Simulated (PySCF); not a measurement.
```xyz
14
charge 0, multiplicity 1
N    -2.0137   -0.1414   -1.1737
Si   -1.7898    0.2460    0.4961
C     0.0146    0.4442    0.4943
C     0.5996   -0.4076   -0.3757
C     2.0253   -0.6161   -0.2162
C     2.4286    0.1109    0.8081
S     1.2520    0.9520    1.5215
H    -2.9901   -0.2727   -1.4700
H    -1.6595    1.0245   -1.5978
H    -1.9532   -0.9096    1.3842
H    -2.4443    1.5080    1.0183
H     0.1646   -1.1232   -1.0656
H     2.7348   -1.2618   -0.8194
H     3.4193    0.4330    1.0612
```

Geometry: a distorted geometry made from a computed GFN2-xTB structure, not a minimum.

What structure does this define?

The molecule is C4H7NSSi. Its SMILES string is `N[SiH2]c1cccs1`. Independent rings (smallest set): 1 of 5 members, 1 of them aromatic. Among its groups: Si–H bond, Si–N bond. Coordination, clear cases only: 1 N trigonal pyramidal; 1 Si tetrahedral; 2 C trigonal planar; 1 S bent.

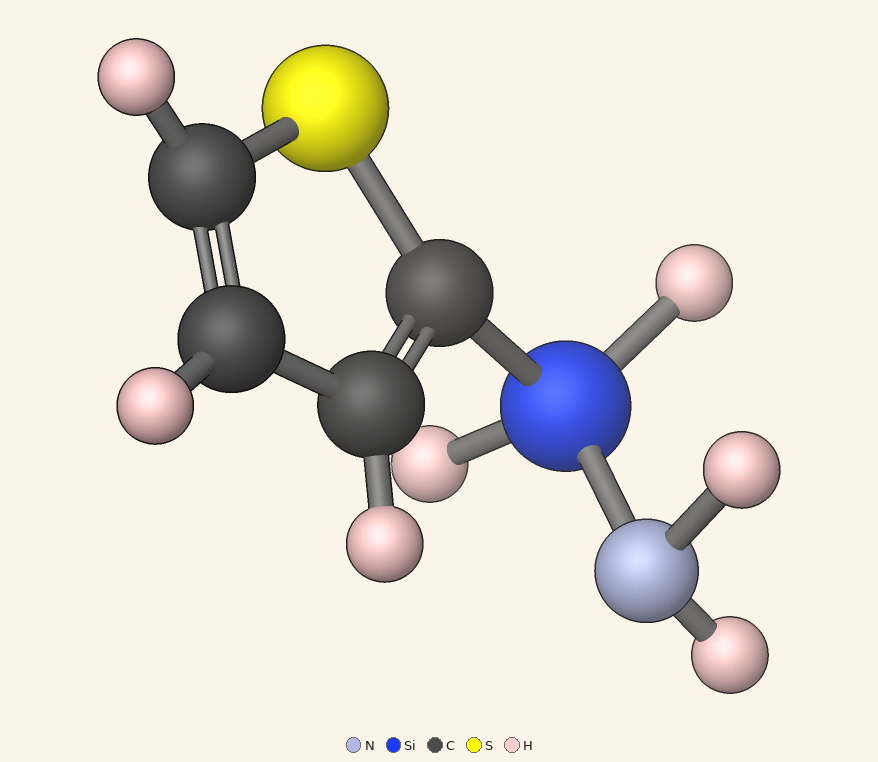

The TDDFT CAM-B3LYP/def2-SVPD run behind this (14 atoms in its input) took 24 s of wall time on one thread (processor not recorded).
